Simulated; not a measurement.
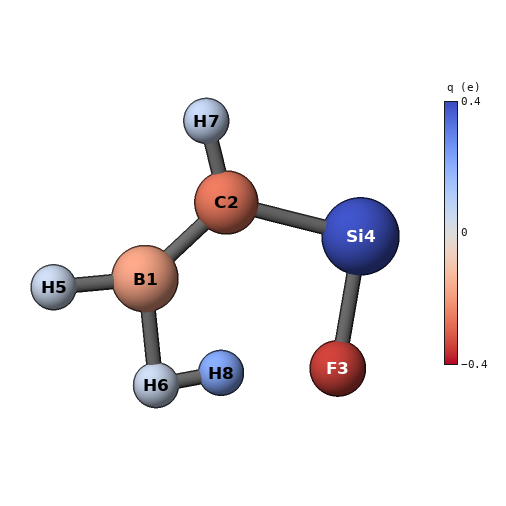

Atoms are coloured by their Mulliken charges. The computed structure is the end point of a PBE-D4/def2-SVP optimisation. No frequency run is at hand to confirm it as a minimum. Properties computed with RKS PBE-D4/def2-SVP.

Give the Mulliken charges atom by atom.

```tsv
atom	value (e)
B1	−0.18
C2	−0.26
F3	−0.34
Si4	0.38
H5	0.05
H6	0.06
H7	0.07
H8	0.22
```

Mulliken values depend strongly on the basis set and can even reverse the polarity of a bond.

The run behind this (8 atoms in its input) took 43 s on 2 threads of Arm Neoverse V2. The host was shared, and the program was a development build.
